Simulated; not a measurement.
Input file:

```
crystal:
  periodic: [false, false, false]
  atoms:
    - { symbol: Ga, position_ang: [-0.00469, 0.506026, -0.3559] }
    - { symbol: Cl, position_ang: [0.071021, 0.349454, 3.07745] }
    - { symbol: O, position_ang: [1.517176, -0.263707, -0.860749] }
    - { symbol: H, position_ang: [1.447318, -1.119243, -1.295049] }
    - { symbol: O, position_ang: [-1.597877, -0.174726, -0.758138] }
    - { symbol: H, position_ang: [-1.606216, -1.035618, -1.187351] }
    - { symbol: H, position_ang: [0.058252, 1.873168, 0.40432] }
    - { symbol: H, position_ang: [0.060317, 1.347246, 2.192417] }
basis:
  gaussian: { orbitals: def2-SVP }
hamiltonian:
  xc: pbe0
relax:
  f_tol: 0.03
  max_steps: 50
output:
  orbitals: {}
```

Command:

```sh
dft run input.yaml --threads 2 --pin off --max-ram 3072MiB --backend cpu --events-out ev --progress --plain --runs-dir out
```

The fields are those of the run's last geometry, not of the input's.

Method: RKS PBE0/def2-SVP.

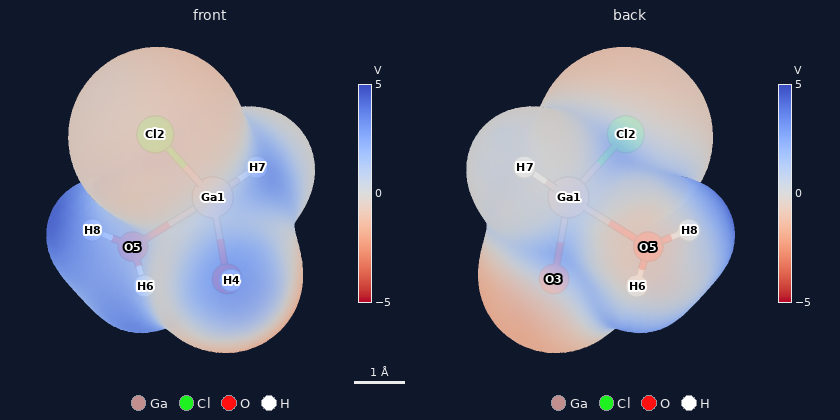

ClGaH4O2. The electrostatic potential painted on the density surface at 0.004 e/bohr³, seen from the front and from behind; the colour scale runs from red (negative) to blue (positive).

Q: Which sites attract a positive test charge, and which a negative one?

A: A positive charge is drawn to the negative regions and a negative charge to the positive ones. The most negative region (about −1.7 V) lies over O3, the most positive (about +4.1 V) over H8. O3 is a likely acceptor of a hydrogen bond.

The PBE0/def2-SVP relaxation behind this (8 atoms in its input) needed 2.1 min (wall time) on 2 threads of Arm Neoverse V1, with a peak memory of 0.22 GiB. The host was shared, and the program was a development build.
